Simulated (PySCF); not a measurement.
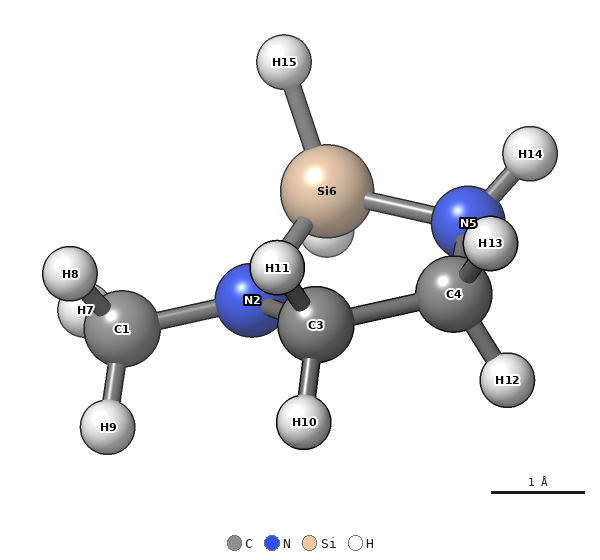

**Figure 1.** The structure as given in the input (ball-and-stick view, seen at a tilt; atoms are numbered from 1 in the order of the input).

NMR shielding calculation, with input and output: C3H10N2Si

- system: C3H10N2Si
- method: GIAO PBE0/pcSseg-1 NMR shielding, non-relativistic, gas phase (PySCF 2.14.0)

The geometry comes from this level: GFN2-xTB, coordinate held. Figures and captions count atoms from 1; the log counts them from 0 in places.

The input
```
{"job": {"kind": "nmr", "xc": "PBE0", "basis": "pcSseg-1", "every": 1, "pop": false}, "charge": 0, "multiplicity": 1}
C      1.997679    -0.156219     0.591126
N      0.594091     0.011170     0.365006
C     -0.045730    -1.036357    -0.389759
C     -1.544506    -0.707209    -0.462635
N     -1.759640     0.675141    -0.055165
Si    -0.274578     1.486312     0.285860
H      2.359011     0.670648     1.197633
H      2.570704    -0.178870    -0.346516
H      2.187153    -1.093829     1.124190
H      0.120285    -2.002111     0.102519
H      0.383267    -1.104823    -1.402886
H     -2.101978    -1.354857     0.225073
H     -1.922495    -0.890965    -1.472082
H     -2.439012     1.136431    -0.636756
H      0.161586     2.443395    -0.747542
H     -0.307812     2.107843     1.606671
```

The first line tells a small driver script what to run in PySCF; the rest is the geometry in Å.

Command:
```bash
OMP_NUM_THREADS=1 python <driver script> task.json out
```

What the program printed
```
coarse grid: 13208 points
cycle   1  E = -518.8323320948  dE =  7.305e-01  |g| = 4.705e-01  |ddm| = 3.537e+00
cycle   2  E = -518.7911271808  dE =  4.120e-02  |g| = 6.462e-01  |ddm| = 1.167e+00
cycle   3  E = -518.8835095693  dE = -9.238e-02  |g| = 5.465e-02  |ddm| = 7.189e-01
cycle   4  E = -518.8840068678  dE = -4.973e-04  |g| = 2.187e-02  |ddm| = 5.068e-02
cycle   5  E = -518.8841027072  dE = -9.584e-05  |g| = 6.021e-03  |ddm| = 1.814e-02
cycle   6  E = -518.8841091652  dE = -6.458e-06  |g| = 1.943e-03  |ddm| = 5.736e-03
final grid: 121256 points
cycle   7  E = -518.9150614131  dE = -2.580e-05  |g| = 8.102e-03  |ddm| = 2.533e-02
cycle   8  E = -518.9150515351  dE =  9.878e-06  |g| = 1.052e-02  |ddm| = 1.689e-02
cycle   9  E = -518.9150769178  dE = -2.538e-05  |g| = 8.927e-04  |ddm| = 9.722e-03
cycle  10  E = -518.9150770798  dE = -1.620e-07  |g| = 1.906e-04  |ddm| = 7.766e-04
cycle  11  E = -518.9150770872  dE = -7.428e-09  |g| = 3.464e-05  |ddm| = 1.614e-04
cycle  12  E = -518.9150770874  dE = -2.262e-10  |g| = 1.411e-05  |ddm| = 4.760e-05
```

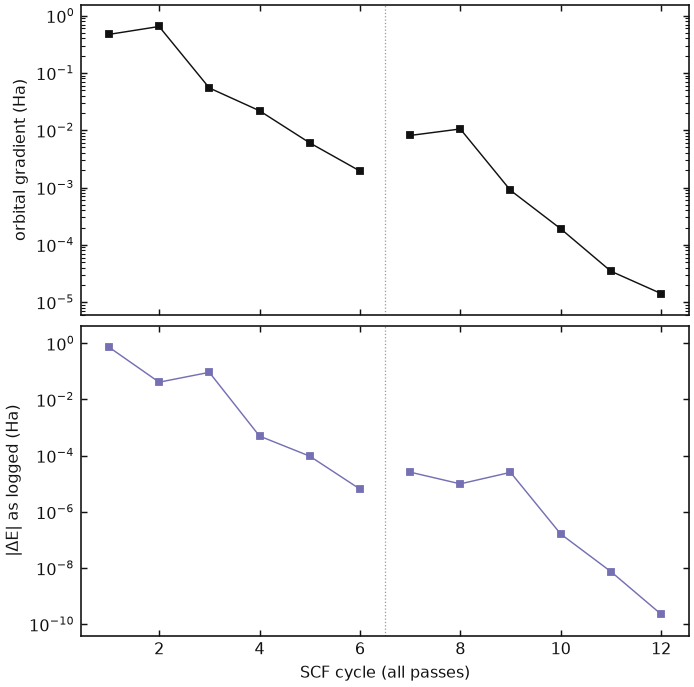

**Figure 2.** Convergence of the self-consistent field: orbital gradient and size of the energy change against the SCF cycle. The dotted line marks the change from a coarse to the final integration grid. The first 6 cycles use a coarse grid, the final grid takes over at cycle 7, and the field converges after 12 cycles in all.

```
converged SCF energy = -518.9150770874

GIAO shielding tensors (ppm)
atom      isotropic    diamagn.    paramagn.     s11        s22        s33       span
  0 C      151.520     242.147     -90.626    124.442    143.876    186.243     61.800
  1 N      247.348     328.794     -81.446    189.567    262.544    289.932    100.365
  2 C      130.990     245.449    -114.459    102.689    125.728    164.554     61.865
  3 C      140.061     242.829    -102.768    112.097    138.784    169.302     57.205
  4 N      255.270     322.360     -67.090    189.956    251.374    324.481    134.526
  5 Si     370.498     881.854    -511.356    328.248    357.710    425.536     97.288
  6 H       28.721      28.816      -0.095     23.824     26.622     35.718     11.894
  7 H       29.178      28.546       0.632     24.345     26.956     36.233     11.888
  8 H       29.050      28.532       0.517     24.133     26.714     36.302     12.169
  9 H       28.741      30.526      -1.786     24.968     26.702     34.551      9.583
 10 H       28.619      30.794      -2.174     24.428     26.787     34.643     10.215
 11 H       27.799      28.645      -0.847     21.833     26.638     34.925     13.093
 12 H       28.370      29.352      -0.982     23.689     27.024     34.399     10.710
 13 H       32.038      31.559       0.478     22.560     28.901     44.652     22.092
 14 H       26.418      30.281      -3.864     23.301     23.811     32.141      8.839
 15 H       26.669      30.307      -3.638     23.506     23.651     32.850      9.344
```

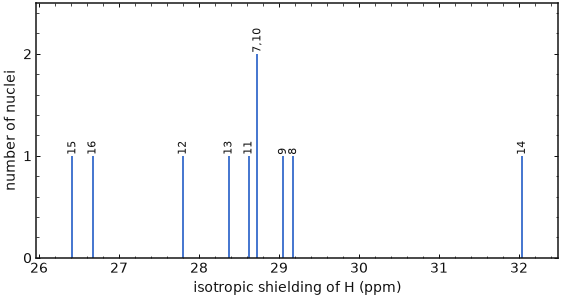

**Figure 3.** Isotropic shieldings of the hydrogen nuclei in this fixed geometry, labelled by atom number; shielding grows to the right, so chemical shift grows to the left. The least shielded is H15 (26.4 ppm), the most shielded H14 (32.0 ppm).

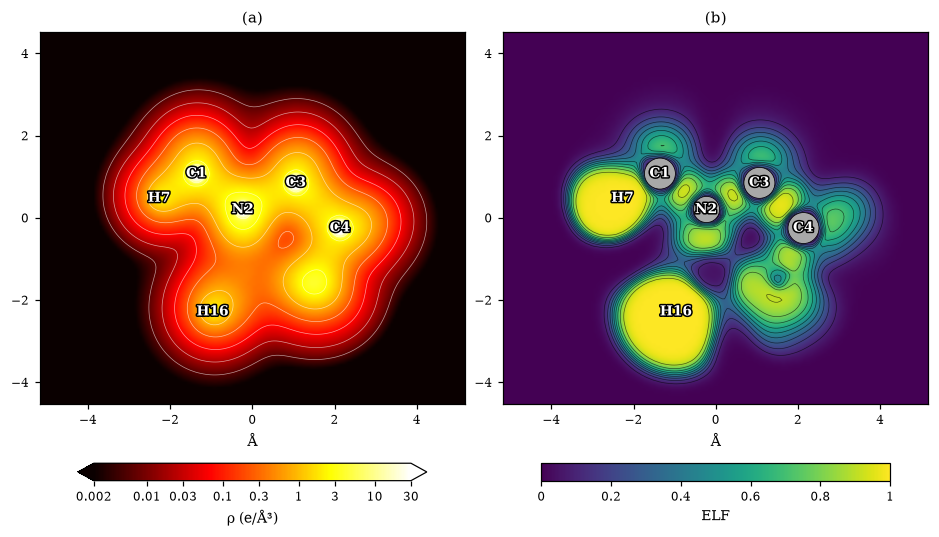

**Figure 4.** (a) electron density; (b) electron localisation function on the plane of atoms N2, C3 and C4. Grey discs, where drawn, cover atomic cores. Atoms in the plane: C, N and H. C–C (1.54 Å): ρ at the midpoint is about 1.6 e/Å³; the ELF peaks at about 0.95 between the atoms, as expected for localised, shared-pair bonding.

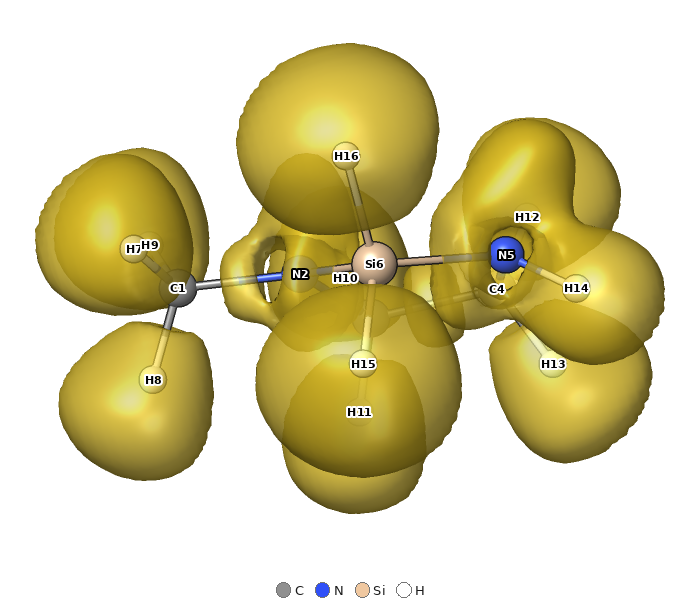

**Figure 5.** Isosurface of the ELF at 0.75 (yellow), seen from the side. Core shells and regions of very low density are left out. Along the contacts the grid gives the following. C–N (1.43 Å): the ELF peaks at about 0.95 between the atoms, which marks localised, shared-pair bonding.

Results in brief

| quantity | value |
| --- | --- |
| outcome | converged |
| total energy | −518.915077 hartree |
| HOMO | −6.01 eV |
| LUMO | 0.72 eV |
| dipole moment | 1.40 D |
| isotropic shielding, C | 131.0 to 151.5 ppm |
| isotropic shielding, N | 247.3 to 255.3 ppm |
| isotropic shielding, Si | 370.5 ppm |
| isotropic shielding, H | 26.4 to 32.0 ppm |
| hardware | 1 CPU thread, shared host |
| wall time | 18 s |
| peak memory | 0.72 GiB |

Hardware: one thread of Arm Neoverse V2. The machine was shared with other jobs.
